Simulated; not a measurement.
## Run report: GaBrCl2, single-point calculation

- system: GaBrCl2, multiplicity 3
- method: HF/3-21G, UHF

The geometry is that of the parent species in another charge or spin state. The geometry comes from this level: PBE0-D4/def2-TZVP.

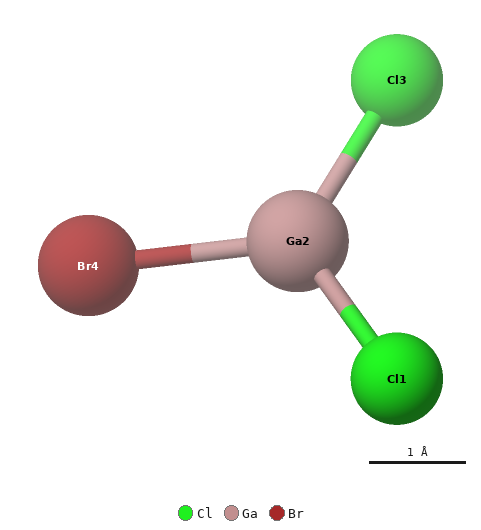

*The input geometry (ball-and-stick view, seen at a tilt; atoms are numbered from 1 in the order of the input). Sticks mark near contacts.*

**Summary**

| quantity | value |
| --- | --- |
| outcome | converged |
| total energy | −5388.457440 hartree |
| basis functions | 70 |
| ⟨S²⟩ | 2.008 |
| SCF solution under orbital rotations | stable |
| HOMO (either spin) | −5.72 eV |
| LUMO (either spin) | −3.96 eV |
| hardware | 1 thread of Arm Neoverse V2, 24 GiB of memory available, shared host |
| wall time | 14 s |
| peak memory | 0.31 GiB |

**Input file**
```yaml
crystal:
  periodic: [false, false, false]
  atoms:
    - symbol: Cl
      position_ang: [1.295400, 0.319700, 1.662100]
    - symbol: Ga
      position_ang: [0.025200, -0.037100, 0.009600]
    - symbol: Cl
      position_ang: [-0.400600, -2.030300, -0.554000]
    - symbol: Br
      position_ang: [-0.864600, 1.687400, -1.138000]
basis:
  gaussian:
    orbitals: 3-21G-spherical.json
magnetization:
  spin_polarized: true
  initial_magnetization: 2
hamiltonian:
  xc: hf
accuracy: high
output:
  orbitals: {seedname: orbitals}
```

Launch command:
```bash
dft run in.yaml --threads 1 --pin off --max-ram 2610MiB --events-out events.jsonl --progress --plain --runs-dir runs
```

**The program's output**
```
Functional definition: HF
  name "HF"
  exchange = exact_x
  correlation = 0
1232 factors; integrals over basis functions are off by at most 4.7e-9 eV
mean field evaluation 1: about -146625.5423 eV, gradient 1.4e1 eV
mean field evaluation 2: about -146625.5781 eV, gradient 1.4e1 eV
mean field evaluation 4: about -146627.3073 eV, gradient 1.4e0 eV
mean field evaluation 8: about -146627.3967 eV, gradient 7.4e-3 eV
mean field evaluation 16: about -146627.3967 eV, gradient 1.3e-8 eV
mean field evaluation 32: about -146627.3216 eV, gradient 2.8e-1 eV
mean field evaluation 64: about -146627.2267 eV, gradient 9.8e-1 eV
mean field evaluation 96: about -146626.2249 eV, gradient 4.8e-1 eV
mean field evaluation 128: about -146627.1439 eV, gradient 1.9e0 eV
mean field evaluation 160: about -146625.4569 eV, gradient 1.6e0 eV
mean field evaluation 192: about -146626.5367 eV, gradient 5.1e0 eV
mean field evaluation 224: about -146627.3967 eV, gradient 6.6e-5 eV
mean field -146627.39666052 eV, -5388.4574396549 hartree, gradient 2.5e-8 eV, S^2 2.007538; 3 other end points of the search recorded, 0 dependent functions left out
reference -146627.39666052 eV, -5388.4574396549 hartree; 51, 49 occupied and 19, 21 virtual orbitals, 1232 factors
Total energy: -146627.39666052 eV, -5388.4574396549 hartree
```
